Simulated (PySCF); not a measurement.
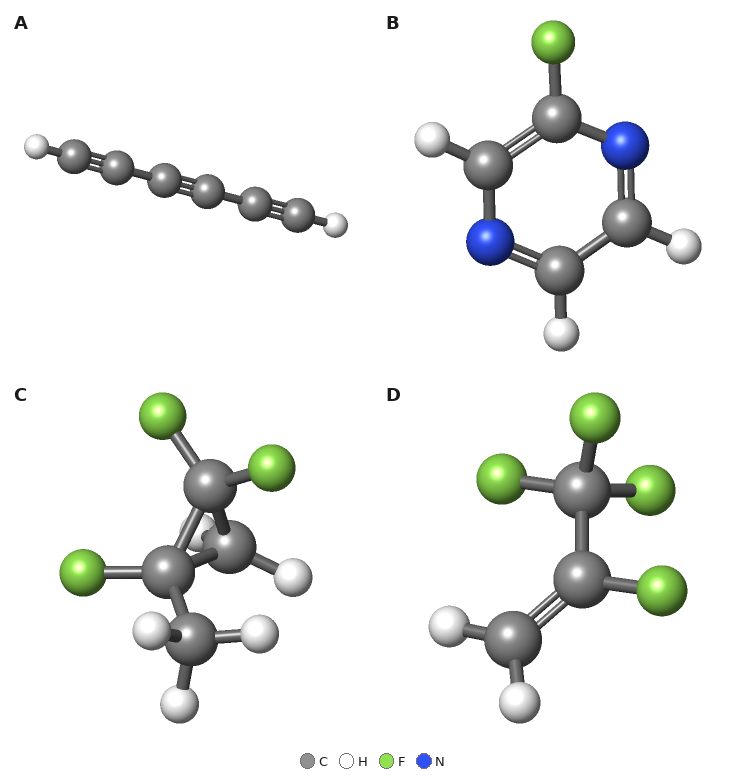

(Drawn from a calculation with PySCF.)

**Match each picture to its SMILES.**
(1) C#CC#CC#C
(2) C=C(F)C(F)(F)F
(3) C[C@]1(F)CC1(F)F
(4) Fc1cnccn1

A is (1), B is (4), C is (3), D is (2).

Timing: 4 timed runs behind this (inputs of 8 to 12 atoms) took 10 to 94 s of wall time each, on one thread (processor not recorded).
